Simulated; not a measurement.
**Errors in the dipole moment**

10 molecules of light elements (H to F); the dipole moment in D, computed less measured. Shapes, held fixed at every level: PBE0-D4/def2-TZVP. No vibrational averaging. Dipoles are compared by magnitude; molecules under 1 D, whose direction can flip, are left out. Programs: an electronic-structure code. Measured values: NIST CCCBDB.

Levels: A = r2SCAN-D4/def2-TZVPP; B = B3LYP-D4/def2-TZVPP; C = wB97M-V/def2-TZVPP.

```
                    molecule  measured      A      B      C
      HCN (hydrogen cyanide)      2.98  +0.04  +0.05  +0.06
                 H2O (water)      1.85  +0.08  +0.09  +0.09
        CH3F (fluoromethane)      1.85  -0.12  -0.05  -0.07
          CH3N (methanimine)      2.00  -0.04  -0.01  +0.01
        CHF3 (SMILES FC(F)F)      1.65  -0.15  -0.08  -0.09
C2H2F2 (vinylidene fluoride)      1.38  -0.34  -0.21  -0.24
     C2H3N (isocyanomethane)      3.85  +0.12  +0.03  -0.04
     C3H3NO (SMILES c1cocn1)      1.50  +0.07  +0.06  +0.07
      C3H4O (cyclopropanone)      2.67  +0.22  +0.27  +0.27
     C3H6O (propylene oxide)      2.01  -0.16  -0.09  -0.08
```

Task: Which level does best on this set, which worst, and which err to one side?

Result: 
```tsv
level	kind	mean error	mean absolute error	worst case
r2SCAN-D4/def2-TZVPP	meta-GGA	-0.028	0.134	C2H2F2
B3LYP-D4/def2-TZVPP	global hybrid	+0.006	0.094	C3H4O
wB97M-V/def2-TZVPP	range-separated hybrid	-0.002	0.102	C3H4O
```

On this set B3LYP-D4/def2-TZVPP has the smallest mean absolute error and r2SCAN-D4/def2-TZVPP the largest. No level errs clearly to one side. All levels miss C2H2F2 on one side, which points to its shape or to the tabulated value. All levels miss C3H4O on one side, which points to its shape or to the tabulated value. The smallest two are near a tie. The largest two are near a tie. The set is small.

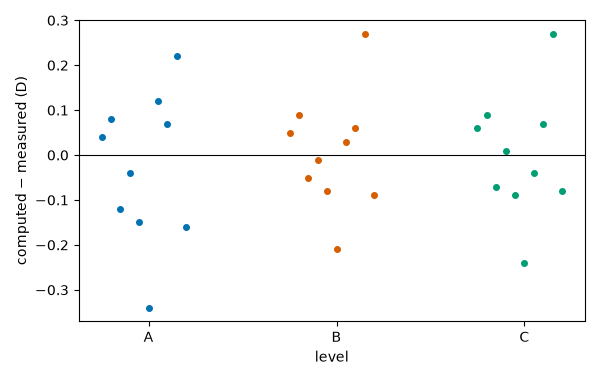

Errors of each level, one point a molecule.

Wall time of the runs with 3 to 10 atoms in the input: B3LYP-D4/def2-TZVPP single point (10 runs), 0.25 to 7 s each; r2SCAN-D4/def2-TZVPP single point (10 runs), 0.45 to 8.5 s each; wB97M-V/def2-TZVPP single point (10 runs), 0.55 to 19 s each; PBE0-D4/def2-TZVP vibrational analysis (10 runs), 0.8 s to 3.2 min each. They ran on 2 to 4 threads of Arm Neoverse V2 or Intel Xeon Platinum 8488C (where recorded). The times give a sense of scale, and aren't a controlled comparison. Some hosts were shared, so the times are rough. The program was a development build.
